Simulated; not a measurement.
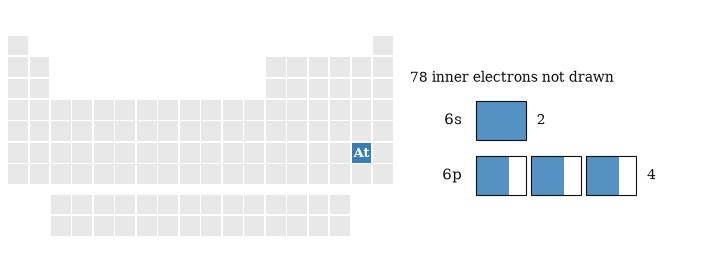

*Left, the place of astatine in the periodic table; right, the outer shells as the input fills them: a box for each of the 2l + 1 orbitals, shaded by the share of the shell that is filled, with the electron count at the right.*

# At⁺: atomic calculation

The astatine ion At⁺ in the configuration [Xe] 4f14 5d10 6s2 6p4 (high spin). Computed at this level: scalar-relativistic Kohn-Sham, SCAN, spin-polarised, spherical densities, finite nucleus (the in-house radial solver).

Output:
```
1s      1   1.0000       -3527.08743018
2s      1   1.0000        -640.89294084
2p      1   3.0000        -545.14326073
3s      1   1.0000        -157.14693445
3p      1   3.0000        -129.84407400
3d      1   5.0000        -103.16594356
4s      1   1.0000         -37.53281477
4p      1   3.0000         -28.55271449
4d      1   5.0000         -18.50176994
4f      1   7.0000          -7.54992861
5s      1   1.0000          -7.29728868
5p      1   3.0000          -4.71331958
5d      1   5.0000          -1.81528618
6s      1   1.0000          -1.07076177
6p      1   3.0000          -0.57071699
1s      2   1.0000       -3527.08594149
2s      2   1.0000        -640.89211227
2p      2   3.0000        -545.14192646
3s      2   1.0000        -157.14590023
3p      2   3.0000        -129.84283193
3d      2   5.0000        -103.16454995
4s      2   1.0000         -37.53138422
4p      2   3.0000         -28.55144036
4d      2   5.0000         -18.49994267
4f      2   7.0000          -7.54719693
5s      2   1.0000          -7.29618993
5p      2   3.0000          -4.71426487
5d      2   5.0000          -1.80906236
6s      2   1.0000          -1.01003749
6p      2   1.0000          -0.50539515
Etot -22863.097002863706
Ekin 26103.25873046012
Encl -57245.46437300503
Eh 8691.53643274814
Exc -412.4277930669351
err 3.521201678658157e-06
it 18
```

Slater integrals of the outer shells (hartree):

| integral | value |
| --- | --- |
| F0(6p,6p) | 0.3683 |
| F2(6p,6p) | 0.2006 |
| F0(6p,6s) | 0.4056 |
| G1(6p,6s) | 0.2528 |
| F0(6p,5d) | 0.4537 |
| F2(6p,5d) | 0.1425 |
| G1(6p,5d) | 0.0501 |
| G3(6p,5d) | 0.0440 |

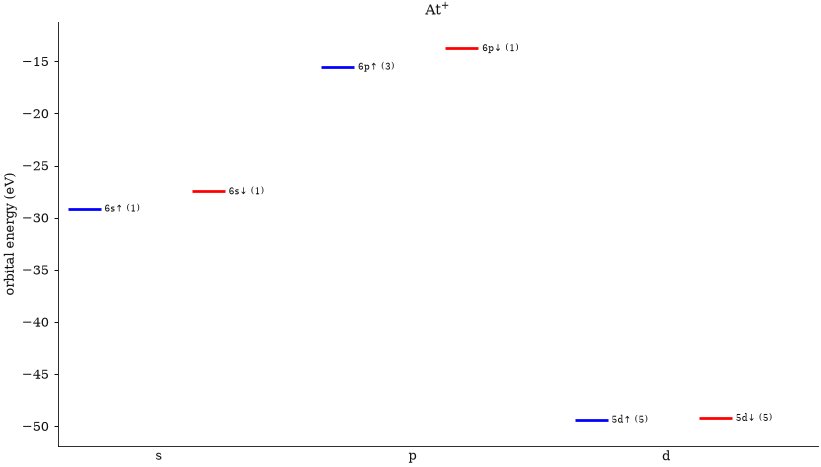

*The outer levels are drawn by angular momentum (occupations in brackets, up spins at the left of each column and down spins at the right).*

The highest occupied level is 6p down at −13.8 eV. From the top down the occupied levels run 6p down (−13.8 eV), 6p up (−15.5 eV), 6s down (−27.5 eV), 6s up (−29.1 eV), 5d down (−49.2 eV), 5d up (−49.4 eV). The largest exchange splitting (down less up) among the shells drawn in both spins is that of 6p, 1.78 eV. The semi-empirical ionisation energy (NIST) is 17.9 eV; minus the highest level, 13.8 eV, lies 23 % below it, as is usual for a semilocal functional, whose potential decays too fast.

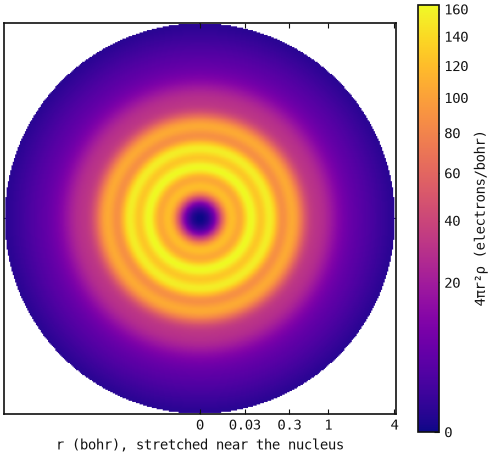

*The radial density 4πr²ρ as a disc about the nucleus, with the radius drawn as r to the power 0.3.*

There are 4 maxima, at r = 0.00993, 0.0472, 0.132 and 0.333 bohr, parted by minima at 0.0196, 0.0840 and 0.236 bohr, inside which lie 1.9, 11.0 and 30.0 electrons. The configuration has 6 principal shells, so not every shell has a maximum of its own.

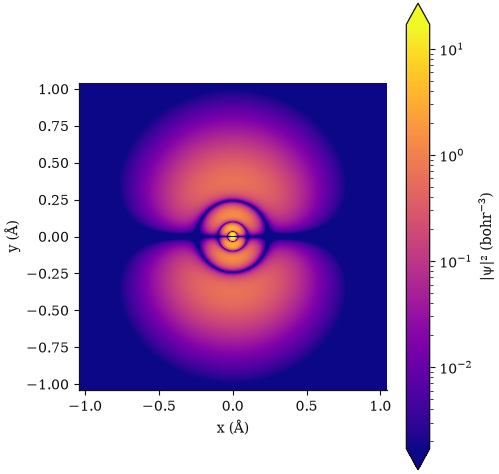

*The 5p(y) orbital of up spin. In the xy plane through the nucleus, the colour gives |ψ|² on a logarithmic scale. (1 bohr = 0.529 Å.) The radial function comes from the spherical calculation and is multiplied by a real spherical harmonic; the overall sign is chosen so that the largest lobe of P(r) is positive; at the scalar-relativistic level it is the large component.*

It has the nodal plane xz and 3 radial nodes, at r = 0.0662, 0.190 and 0.459 bohr. The outermost maximum of P² lies at 0.820 bohr, ⟨r⟩ = 0.895 bohr, 90 % of the charge lies within 1.28 bohr, and the eigenvalue is −128.3 eV, with 3 electrons in the shell for this spin.

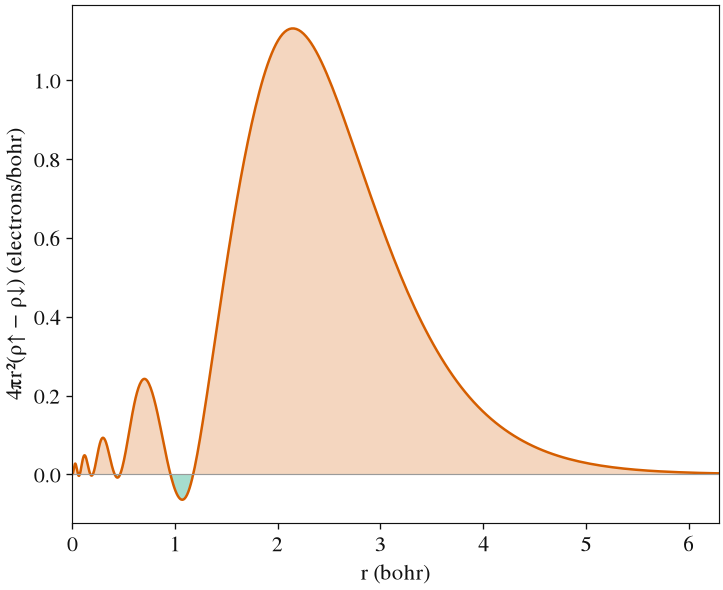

*The radial spin density.*

The curve integrates to 2 unpaired electrons, held by 6p (+2). Its largest value, 1.13 electrons/bohr, lies near r = 2.1 bohr. Regions of the opposite sign hold 0.0098 electrons in all, from the polarisation of filled shells.

Input file:
```
Z 85
configuration [Hg] 6p4
relativity scalar-relativistic
functional scan,scan
spin polarised
nucleus finite rms 5.5391 fm
c 137.035999084
```

Energies in input and log are in hartree, lengths in bohr (the nuclear radius in fm).

Summary:

| quantity | value |
| --- | --- |
| outcome | converged |
| total energy | −22863.0970 hartree |
| kinetic energy | 26103.2587 hartree |
| electron–nucleus energy | −57245.4644 hartree |
| Hartree energy | 8691.5364 hartree |
| exchange–correlation energy | −412.427793 hartree |
| radius at density 0.001 e/bohr³ | 4.30 bohr |
| SCF iterations | 18 |
| hardware | 1 CPU thread, shared host |

Time and hardware: the run behind this took 0.39 s of wall time on one thread (processor not recorded).
